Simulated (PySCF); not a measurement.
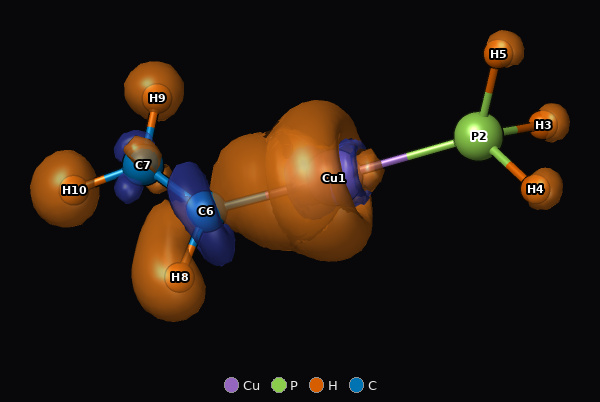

Figure 1: Cu(PH3)(vinyl) (C2H6CuP). Fukui function f⁻ = ρ(N) − ρ(N−1) at fixed geometry, surfaces at ±0.03 e/Å³ (orange positive, blue negative).

Method: TPSS/def2-SVPD; geometry: GFN2-xTB; program: PySCF. This is a single-reference result, which may miss multireference character in this system. No frequency check shows the geometry to be a minimum.

Which atoms respond most to the removal of an electron?

f⁻ (Hirshfeld-condensed) is largest on Cu1 (0.34); the vertical ionisation energy is 7.83 eV (the stability of the cation's solution wasn't checked). Condensed values hint at sites of electrophilic attack but needn't mark the atom that reacts. Orbital relaxation makes it negative in places (0.21 e in all).

```tsv
atom	f⁻	charge
Cu1	+0.34	+0.18
P2	+0.07	+0.14
H3	+0.04	+0.01
H4	+0.04	+0.01
H5	+0.04	+0.01
C6	+0.13	−0.25
C7	+0.10	−0.12
H8	+0.09	−0.01
H9	+0.07	+0.01
H10	+0.09	+0.01
```

Run time: the PySCF run behind this (10 atoms in its input) took 9.5 min on one thread of Intel Xeon at 2.5 GHz (Skylake/Cascade Lake). The host was shared with other jobs, which can slow a run.
